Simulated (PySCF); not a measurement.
**CH₇AlSi: core binding energies at several levels of theory**

Aim: compute the core binding energies of CH₇AlSi (`[AlH2][CH2][SiH3]`) at several levels, and see how far they spread and what each costs.

The runs use PySCF 2.14.0, with density-fitted response routines of our own; the level of theory stands in each step. All values are computed, except where a source is named. Atoms count from 0, in the outputs and in this text.

### Step 1. Starting geometry

10 atoms, charge 0, multiplicity 1; geometry from: GFN2-xTB. The atoms were then displaced at random by about 0.01 Å, so the start is not that level's minimum.

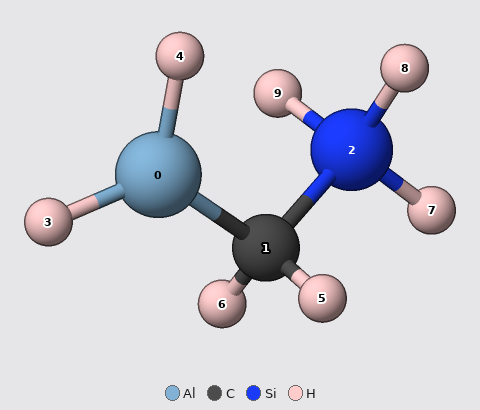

The starting geometry (aluminium light blue, carbon dark grey, silicon blue, hydrogen pink), atoms numbered.

### Step 2. Optimising the geometry at PBE0-D3(BJ)/def2-SVP

What the job is given:

```
{"job": {"xc": "PBE0", "basis": "def2-SVP", "d3": "d3bj", "grid": 1, "shake": 0.01, "kind": "geom"}, "charge": 0, "multiplicity": 1}
Al     1.757120     0.404100    -0.053600
C      0.117860    -0.731590    -0.060590
Si    -1.435680     0.117740     0.685480
H      3.232170    -0.084810     0.006310
H      1.643570     1.972630    -0.110760
H     -0.139400    -1.050650    -1.077330
H      0.325550    -1.655130     0.502090
H     -2.573100    -0.746510     0.537760
H     -1.691310     1.400330     0.042520
H     -1.186350     0.352960     2.135830
```

Launch:

```console
> OMP_NUM_THREADS=1 python probes_run.py task.json out
```

One launch serves the whole session: the jobs run in the order shown.

Standard output:

```text
step   0  E = -573.72630105  max force = 0.034556
step   1  E = -573.73059901  max force = 0.004294
step   2  E = -573.73112652  max force = 0.001928
step   3  E = -573.73121414  max force = 0.000582
step   4  E = -573.73125529  max force = 0.000672
step   5  E = -573.73136239  max force = 0.001420
step   6  E = -573.73145283  max force = 0.001387
step   7  E = -573.73158987  max force = 0.001366
step   8  E = -573.73170079  max force = 0.001188
step   9  E = -573.73178032  max force = 0.001036
step  10  E = -573.73183663  max force = 0.000854
step  11  E = -573.73190819  max force = 0.000875
step  12  E = -573.73203581  max force = 0.002085
step  13  E = -573.73209231  max force = 0.004181
step  14  E = -573.73222336  max force = 0.002588
step  15  E = -573.73228577  max force = 0.000989
step  16  E = -573.73232041  max force = 0.000829
step  17  E = -573.73234962  max force = 0.000617
step  18  E = -573.73230645  max force = 0.001329
step  19  E = -573.73236522  max force = 0.000813
step  20  E = -573.73237262  max force = 0.000346
optimisation converged
```

Run time: 41 s. Hardware: 1 thread of Arm Neoverse V1, shared host; peak memory 0.37 GiB.

The steps of the relaxation: (the energy doesn't fall at every step)

```
step  energy from step 0 (eV)  largest force component (eV/Å)
   0                   0.0000                          1.7769
   1                  -0.1170                          0.2208
   2                  -0.1313                          0.0991
   3                  -0.1337                          0.0299
   4                  -0.1348                          0.0346
   5                  -0.1377                          0.0730
   6                  -0.1402                          0.0713
   7                  -0.1439                          0.0702
   8                  -0.1469                          0.0611
   9                  -0.1491                          0.0533
  10                  -0.1506                          0.0439
  11                  -0.1526                          0.0450
  12                  -0.1561                          0.1072
  13                  -0.1576                          0.2150
  14                  -0.1612                          0.1331
  15                  -0.1629                          0.0509
  16                  -0.1638                          0.0426
  17                  -0.1646                          0.0317
  18                  -0.1634                          0.0683
  19                  -0.1650                          0.0418
  20                  -0.1652                          0.0178
```

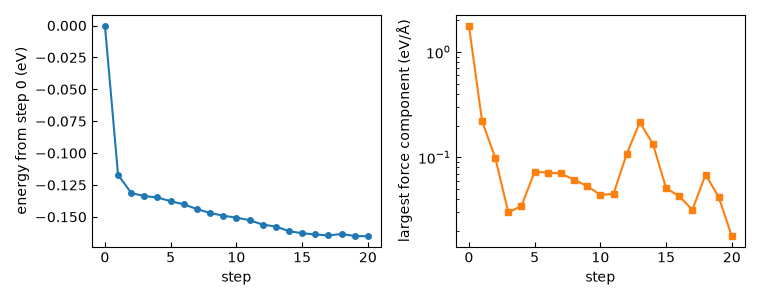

Energy and force, step by step.

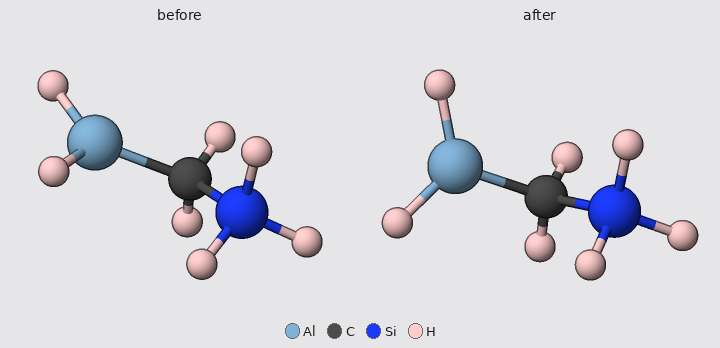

Before and after, at one scale.

Close pairs (by a distance rule), those that changed most:

```
  bond  before (Å)  after (Å)  change (Å)
Si2–H7       1.436      1.497      +0.061
C1–Si2       1.921      1.878      -0.044
Si2–H8       1.457      1.498      +0.041
Al0–C1       1.994      1.954      -0.041
Al0–H3       1.555      1.591      +0.036
Al0–H4       1.574      1.591      +0.018
 C1–H5       1.096      1.105      +0.008
Si2–H9       1.490      1.498      +0.008
```

The final coordinates are the input of the step that follows.

```
                         at the end point                 value
rotational constants (GHz, main isotopes)  18.803, 2.880, 2.723
                        dipole moment (D)                  1.01
```

### Step 3. Core-electron binding energies: SCAN, X2C

What the job is given:

```
{"job": {"kind": "xps"}, "charge": 0, "multiplicity": 1}
Al     1.629324     0.708356    -0.121324
C      0.183763    -0.602797    -0.209428
Si    -1.323037    -0.181532     0.828639
H      2.745275     0.589368     1.006805
H      1.676442     1.904091    -1.170112
H     -0.157430    -0.709051    -1.254718
H      0.548877    -1.587826     0.132286
H     -2.405408    -1.208183     0.708306
H     -1.894640     1.139677     0.413735
H     -0.948899    -0.074361     2.275056
```

Level: delta-SCF UKS SCAN, pcX-2 on the ionised atom, pcseg-1 elsewhere, spin-free X2C.

Standard output:

```text
ground state, core basis on atom 0 (Al), 127 functions
  cycle   1  E = -575.13962256  |g| = 4.80e-01
  cycle   2  E = -575.06606525  |g| = 6.65e-01
  cycle   3  E = -575.20002567  |g| = 6.95e-02
  cycle   4  E = -575.20194158  |g| = 1.26e-02
  cycle   5  E = -575.20199334  |g| = 3.27e-03
  cycle   6  E = -575.20199589  |g| = 4.96e-04
  E(ground) = -575.22812454 Eh
hole in Al 1s of atom 0
  cycle   1  E = -516.61588214  |g| = 3.97e+00
  cycle   2  E = -515.61285656  |g| = 2.20e+00
  cycle   3  E = -514.04046715  |g| = 1.56e+00
  cycle   4  E = -517.56147135  |g| = 2.70e-01
  cycle   5  E = -517.60215982  |g| = 1.30e-01
  cycle   6  E = -517.61207911  |g| = 4.45e-02
  cycle   7  E = -517.61320124  |g| = 2.02e-02
  cycle   8  E = -517.61345381  |g| = 3.72e-03
  cycle   9  E = -517.61346249  |g| = 6.87e-04
  cycle  10  E = -517.61346465  |g| = 2.46e-04
  E(ion) = -517.64352150 Eh   <S^2> = 0.7522   hole on atom = 1.000   binding energy = 1566.957 eV
hole in Al 2p of atom 0
  cycle   1  E = -571.95026042  |g| = 1.06e+00
  cycle   2  E = -570.76190643  |g| = 1.24e+00
  cycle   3  E = -572.01395731  |g| = 4.64e-01
  cycle   4  E = -572.21219682  |g| = 9.58e-02
  cycle   5  E = -572.21965357  |g| = 6.52e-02
  cycle   6  E = -572.22159854  |g| = 3.27e-02
  cycle   7  E = -572.22224319  |g| = 6.51e-03
  cycle   8  E = -572.22226935  |g| = 1.43e-03
  cycle   9  E = -572.22227171  |g| = 3.56e-04
  E(ion) = -572.25530471 Eh   <S^2> = 0.7521   hole on atom = 1.003   binding energy = 80.895 eV
  2p3/2 = 80.388 eV   2p1/2 = 80.989 eV
ground state, core basis on atom 1 (C), 116 functions
  cycle   1  E = -575.13273923  |g| = 5.74e-02
  cycle   2  E = -575.13272813  |g| = 1.65e-02
  cycle   3  E = -575.13268828  |g| = 2.04e-02
  cycle   4  E = -575.13280149  |g| = 2.01e-03
  cycle   5  E = -575.13280251  |g| = 1.85e-04
  E(ground) = -575.19658805 Eh
hole in C 1s of atom 1
  cycle   1  E = -563.90438538  |g| = 1.51e+00
  cycle   2  E = -563.22386208  |g| = 1.80e+00
  cycle   3  E = -564.44757167  |g| = 3.17e-01
  cycle   4  E = -564.48899370  |g| = 6.68e-02
  cycle   5  E = -564.49079419  |g| = 1.17e-02
  cycle   6  E = -564.49086751  |g| = 5.02e-03
  cycle   7  E = -564.49088447  |g| = 1.08e-03
  cycle   8  E = -564.49088696  |g| = 4.97e-04
  E(ion) = -564.55278688 Eh   <S^2> = 0.7680   hole on atom = 1.000   binding energy = 289.633 eV
ground state, core basis on atom 2 (Si), 127 functions
  cycle   1  E = -575.22611025  |g| = 2.87e-01
  cycle   2  E = -575.22619631  |g| = 3.43e-02
  cycle   3  E = -575.22620779  |g| = 2.25e-02
  cycle   4  E = -575.22626547  |g| = 5.13e-03
  cycle   5  E = -575.22627486  |g| = 8.79e-04
  cycle   6  E = -575.22627394  |g| = 9.83e-05
  E(ground) = -575.24763109 Eh
hole in Si 1s of atom 2
  cycle   1  E = -506.30421374  |g| = 4.35e+00
  cycle   2  E = -506.49211780  |g| = 2.08e+00
  cycle   3  E = -507.09891867  |g| = 6.53e-01
  cycle   4  E = -507.32618449  |g| = 2.42e-01
  cycle   5  E = -507.35792656  |g| = 8.83e-02
  cycle   6  E = -507.36200073  |g| = 2.98e-02
  cycle   7  E = -507.36248517  |g| = 4.59e-03
  cycle   8  E = -507.36249832  |g| = 1.35e-03
  cycle   9  E = -507.36249817  |g| = 2.27e-04
  E(ion) = -507.39176548 Eh   <S^2> = 0.7524   hole on atom = 1.000   binding energy = 1846.452 eV
hole in Si 2p of atom 2
  cycle   1  E = -570.96285215  |g| = 1.23e+00
  cycle   2  E = -570.88580078  |g| = 1.04e+00
  cycle   3  E = -571.25666899  |g| = 2.12e-01
  cycle   4  E = -571.28078326  |g| = 9.35e-02
  cycle   5  E = -571.28514203  |g| = 3.98e-02
  cycle   6  E = -571.28609885  |g| = 4.26e-03
  cycle   7  E = -571.28610722  |g| = 1.16e-03
  cycle   8  E = -571.28610707  |g| = 2.15e-04
  E(ion) = -571.31896765 Eh   <S^2> = 0.7523   hole on atom = 1.002   binding energy = 106.904 eV
  2p3/2 = 106.691 eV   2p1/2 = 107.314 eV
```

Wall time 15 s (1 thread of Arm Neoverse V1, shared host); peak memory 0.4 GiB.

The holes in one table. −ε is the ground-state orbital energy:

```
       hole  stands for                  environment  ΔSCF (eV; 2p as the shell's mean)  −ε (eV)   ⟨S²⟩
Al1s on Al0         Al0   aluminium bonded to C, 2 H                            1566.96   1518.1  0.752
Al2p on Al0         Al0   aluminium bonded to C, 2 H                              80.59     70.7  0.752
  C1s on C1          C1  sp3 CH2 bonded to Al and Si                             289.63    273.2  0.768
Si1s on Si2         Si2     silicon bonded to C, 3 H                            1846.45   1793.3  0.752
Si2p on Si2         Si2     silicon bonded to C, 3 H                             106.90     96.1  0.752
```

With the spin-orbit splitting: Al0 2p3/2 80.39, 2p1/2 80.99 eV; Si2 2p3/2 106.69, 2p1/2 107.31 eV. The table gives each 2p level as the mean over the whole 2p shell (two parts 2p3/2, one part 2p1/2), which differs a little from the single hole in the log.

### Step 4. Core-electron binding energies: B3LYP, X2C

The job, as its differences from that of step 3:

```diff
@@ -1,2 +1,2 @@
-{"job": {"kind": "xps"}, "charge": 0, "multiplicity": 1}
+{"job": {"kind": "xps", "xc": "B3LYP"}, "charge": 0, "multiplicity": 1}
 Al     1.629324     0.708356    -0.121324
```

Level: delta-SCF UKS B3LYP, pcX-2 on the ionised atom, pcseg-1 elsewhere, spin-free X2C.

Standard output:

```text
ground state, core basis on atom 0 (Al), 127 functions
  cycle   1  E = -575.22818929  |g| = 4.03e-01
  cycle   2  E = -575.19495385  |g| = 5.18e-01
  cycle   3  E = -575.27037285  |g| = 4.97e-02
  cycle   4  E = -575.27123173  |g| = 9.16e-03
  cycle   5  E = -575.27124633  |g| = 1.80e-03
  cycle   6  E = -575.27124768  |g| = 2.00e-04
  E(ground) = -575.27091154 Eh
hole in Al 1s of atom 0
  cycle   1  E = -516.71252372  |g| = 4.02e+00
  cycle   2  E = -515.78147500  |g| = 2.17e+00
  cycle   3  E = -516.90357603  |g| = 9.96e-01
  cycle   4  E = -517.70213400  |g| = 2.04e-01
  cycle   5  E = -517.70916201  |g| = 1.75e-01
  cycle   6  E = -517.72541911  |g| = 4.14e-02
  cycle   7  E = -517.72648058  |g| = 4.27e-03
  cycle   8  E = -517.72649184  |g| = 1.28e-03
  cycle   9  E = -517.72649415  |g| = 1.42e-04
  E(ion) = -517.72616298 Eh   <S^2> = 0.7518   hole on atom = 1.000   binding energy = 1565.872 eV
hole in Al 2p of atom 0
  cycle   1  E = -572.02763843  |g| = 1.07e+00
  cycle   2  E = -571.56276060  |g| = 1.10e+00
  cycle   3  E = -572.21031963  |g| = 3.02e-01
  cycle   4  E = -572.29613700  |g| = 5.61e-02
  cycle   5  E = -572.29726872  |g| = 3.98e-02
  cycle   6  E = -572.29815019  |g| = 1.50e-02
  cycle   7  E = -572.29827968  |g| = 1.60e-03
  cycle   8  E = -572.29828156  |g| = 6.37e-04
  cycle   9  E = -572.29828328  |g| = 2.13e-04
  E(ion) = -572.29795352 Eh   <S^2> = 0.7517   hole on atom = 1.003   binding energy = 80.898 eV
  2p3/2 = 80.579 eV   2p1/2 = 81.049 eV
ground state, core basis on atom 1 (C), 116 functions
  cycle   1  E = -575.22913115  |g| = 4.27e-02
  cycle   2  E = -575.22912300  |g| = 1.69e-02
  cycle   3  E = -575.22913502  |g| = 1.62e-02
  cycle   4  E = -575.22920341  |g| = 1.55e-03
  cycle   5  E = -575.22920572  |g| = 1.09e-04
  E(ground) = -575.22919734 Eh
hole in C 1s of atom 1
  cycle   1  E = -564.00632008  |g| = 1.52e+00
  cycle   2  E = -563.44203422  |g| = 1.76e+00
  cycle   3  E = -564.55690707  |g| = 2.55e-01
  cycle   4  E = -564.58391938  |g| = 4.13e-02
  cycle   5  E = -564.58472601  |g| = 5.09e-03
  cycle   6  E = -564.58474290  |g| = 1.64e-03
  cycle   7  E = -564.58474765  |g| = 5.65e-04
  cycle   8  E = -564.58474599  |g| = 1.38e-04
  E(ion) = -564.58468292 Eh   <S^2> = 0.7602   hole on atom = 1.000   binding energy = 289.652 eV
ground state, core basis on atom 2 (Si), 127 functions
  cycle   1  E = -575.29519852  |g| = 1.65e-01
  cycle   2  E = -575.29526795  |g| = 3.89e-02
  cycle   3  E = -575.29529416  |g| = 2.61e-02
  cycle   4  E = -575.29542024  |g| = 7.80e-03
  cycle   5  E = -575.29543685  |g| = 6.55e-04
  cycle   6  E = -575.29543720  |g| = 4.37e-05
  E(ground) = -575.29526343 Eh
hole in Si 1s of atom 2
  cycle   1  E = -506.41083498  |g| = 4.39e+00
  cycle   2  E = -506.79008683  |g| = 1.98e+00
  cycle   3  E = -507.33764721  |g| = 5.34e-01
  cycle   4  E = -507.46539725  |g| = 1.98e-01
  cycle   5  E = -507.48659699  |g| = 6.24e-02
  cycle   6  E = -507.48876145  |g| = 9.28e-03
  cycle   7  E = -507.48880826  |g| = 1.37e-03
  cycle   8  E = -507.48880922  |g| = 1.91e-04
  E(ion) = -507.48867794 Eh   <S^2> = 0.7518   hole on atom = 1.000   binding energy = 1845.111 eV
hole in Si 2p of atom 2
  cycle   1  E = -571.04000985  |g| = 1.22e+00
  cycle   2  E = -571.06886728  |g| = 9.60e-01
  cycle   3  E = -571.35545105  |g| = 1.44e-01
  cycle   4  E = -571.36599163  |g| = 6.89e-02
  cycle   5  E = -571.36833529  |g| = 2.54e-02
  cycle   6  E = -571.36870478  |g| = 1.69e-03
  cycle   7  E = -571.36870637  |g| = 4.50e-04
  E(ion) = -571.36856286 Eh   <S^2> = 0.7522   hole on atom = 1.002   binding energy = 106.851 eV
  2p3/2 = 106.652 eV   2p1/2 = 107.270 eV
```

Run time: 16 s. Hardware: 1 thread of Arm Neoverse V1, shared host; peak memory 0.46 GiB.

Binding energies by hole, beside the orbital energy of the ground state; the difference holds orbital relaxation and, for a density functional, its self-interaction error:

```
       hole  stands for                  environment  ΔSCF (eV; 2p as the shell's mean)  −ε (eV)   ⟨S²⟩
Al1s on Al0         Al0   aluminium bonded to C, 2 H                            1565.87   1527.3  0.752
Al2p on Al0         Al0   aluminium bonded to C, 2 H                              80.74     72.9  0.752
  C1s on C1          C1  sp3 CH2 bonded to Al and Si                             289.65    276.5  0.760
Si1s on Si2         Si2     silicon bonded to C, 3 H                            1845.11   1802.8  0.752
Si2p on Si2         Si2     silicon bonded to C, 3 H                             106.86     98.7  0.752
```

With the spin-orbit splitting: Al0 2p3/2 80.58, 2p1/2 81.05 eV; Si2 2p3/2 106.65, 2p1/2 107.27 eV. The table gives each 2p level as the mean over the whole 2p shell (two parts 2p3/2, one part 2p1/2), which differs a little from the single hole in the log.

### Step 5. X-ray photoelectron lines: PBE0, X2C

The job, as its differences from that of step 4:

```diff
@@ -1,2 +1,2 @@
-{"job": {"kind": "xps", "xc": "B3LYP"}, "charge": 0, "multiplicity": 1}
+{"job": {"kind": "xps", "xc": "PBE0"}, "charge": 0, "multiplicity": 1}
 Al     1.629324     0.708356    -0.121324
```

With the program's defaults for keys left out, this is: delta-SCF UKS PBE0, pcX-2 on the ionised atom, pcseg-1 elsewhere, spin-free X2C.

Standard output:

```text
ground state, core basis on atom 0 (Al), 127 functions
  cycle   1  E = -574.88845473  |g| = 3.47e-01
  cycle   2  E = -574.87373934  |g| = 4.06e-01
  cycle   3  E = -574.91945309  |g| = 3.83e-02
  cycle   4  E = -574.91994345  |g| = 7.64e-03
  cycle   5  E = -574.91995486  |g| = 1.24e-03
  cycle   6  E = -574.91995396  |g| = 1.42e-04
  E(ground) = -574.91969233 Eh
hole in Al 1s of atom 0
  cycle   1  E = -516.39094136  |g| = 4.01e+00
  cycle   2  E = -515.71279028  |g| = 2.05e+00
  cycle   3  E = -516.76435465  |g| = 8.78e-01
  cycle   4  E = -517.38982909  |g| = 1.62e-01
  cycle   5  E = -517.39736659  |g| = 1.23e-01
  cycle   6  E = -517.40512973  |g| = 3.40e-02
  cycle   7  E = -517.40582447  |g| = 3.57e-03
  cycle   8  E = -517.40583278  |g| = 1.03e-03
  cycle   9  E = -517.40583479  |g| = 1.61e-04
  E(ion) = -517.40556950 Eh   <S^2> = 0.7519   hole on atom = 1.000   binding energy = 1565.039 eV
hole in Al 2p of atom 0
  cycle   1  E = -571.68786800  |g| = 1.07e+00
  cycle   2  E = -571.63074109  |g| = 8.45e-01
  cycle   3  E = -571.92111542  |g| = 2.06e-01
  cycle   4  E = -571.95554681  |g| = 6.31e-02
  cycle   5  E = -571.95719633  |g| = 3.69e-02
  cycle   6  E = -571.95802035  |g| = 5.10e-03
  cycle   7  E = -571.95803906  |g| = 9.01e-04
  cycle   8  E = -571.95804036  |g| = 4.00e-04
  E(ion) = -571.95777344 Eh   <S^2> = 0.7523   hole on atom = 1.003   binding energy = 80.598 eV
  2p3/2 = 80.278 eV   2p1/2 = 80.747 eV
ground state, core basis on atom 1 (C), 116 functions
  cycle   1  E = -574.87834543  |g| = 5.82e-02
  cycle   2  E = -574.87835104  |g| = 1.36e-02
  cycle   3  E = -574.87833915  |g| = 1.54e-02
  cycle   4  E = -574.87840382  |g| = 1.13e-03
  cycle   5  E = -574.87840227  |g| = 7.31e-05
  E(ground) = -574.87840102 Eh
hole in C 1s of atom 1
  cycle   1  E = -563.67194962  |g| = 1.52e+00
  cycle   2  E = -563.24669537  |g| = 1.64e+00
  cycle   3  E = -564.22517177  |g| = 2.44e-01
  cycle   4  E = -564.25027568  |g| = 3.68e-02
  cycle   5  E = -564.25092505  |g| = 4.79e-03
  cycle   6  E = -564.25094325  |g| = 1.78e-03
  cycle   7  E = -564.25094698  |g| = 6.33e-04
  cycle   8  E = -564.25094899  |g| = 1.33e-04
  E(ion) = -564.25085960 Eh   <S^2> = 0.7635   hole on atom = 1.000   binding energy = 289.190 eV
ground state, core basis on atom 2 (Si), 127 functions
  cycle   1  E = -574.94333176  |g| = 2.09e-01
  cycle   2  E = -574.94335112  |g| = 3.19e-02
  cycle   3  E = -574.94330665  |g| = 2.96e-02
  cycle   4  E = -574.94350930  |g| = 5.37e-03
  cycle   5  E = -574.94351642  |g| = 3.78e-04
  E(ground) = -574.94331661 Eh
hole in Si 1s of atom 2
  cycle   1  E = -506.09049963  |g| = 4.38e+00
  cycle   2  E = -506.58137400  |g| = 1.85e+00
  cycle   3  E = -507.05772835  |g| = 4.62e-01
  cycle   4  E = -507.15244437  |g| = 1.64e-01
  cycle   5  E = -507.16729870  |g| = 4.72e-02
  cycle   6  E = -507.16853425  |g| = 6.88e-03
  cycle   7  E = -507.16856015  |g| = 1.02e-03
  cycle   8  E = -507.16855996  |g| = 2.09e-04
  E(ion) = -507.16840114 Eh   <S^2> = 0.7519   hole on atom = 1.000   binding energy = 1844.249 eV
hole in Si 2p of atom 2
  cycle   1  E = -570.70147372  |g| = 1.22e+00
  cycle   2  E = -570.77901653  |g| = 8.83e-01
  cycle   3  E = -571.01919243  |g| = 1.28e-01
  cycle   4  E = -571.02758246  |g| = 5.79e-02
  cycle   5  E = -571.02925714  |g| = 2.06e-02
  cycle   6  E = -571.02950004  |g| = 1.49e-03
  cycle   7  E = -571.02950132  |g| = 4.87e-04
  E(ion) = -571.02932790 Eh   <S^2> = 0.7527   hole on atom = 1.002   binding energy = 106.505 eV
  2p3/2 = 106.306 eV   2p1/2 = 106.922 eV
```

It took 15 s on 1 thread of Arm Neoverse V1, shared host; peak memory 0.46 GiB.

The holes in one table. −ε is the ground-state orbital energy:

```
       hole  stands for                  environment  ΔSCF (eV; 2p as the shell's mean)  −ε (eV)   ⟨S²⟩
Al1s on Al0         Al0   aluminium bonded to C, 2 H                            1565.04   1530.7  0.752
Al2p on Al0         Al0   aluminium bonded to C, 2 H                              80.43     73.5  0.752
  C1s on C1          C1  sp3 CH2 bonded to Al and Si                             289.19    278.0  0.764
Si1s on Si2         Si2     silicon bonded to C, 3 H                            1844.25   1806.5  0.752
Si2p on Si2         Si2     silicon bonded to C, 3 H                             106.51     99.4  0.753
```

With the spin-orbit splitting: Al0 2p3/2 80.28, 2p1/2 80.75 eV; Si2 2p3/2 106.31, 2p1/2 106.92 eV. The table gives each 2p level as the mean over the whole 2p shell (two parts 2p3/2, one part 2p1/2), which differs a little from the single hole in the log.

(Continued in part 2 of 3.)
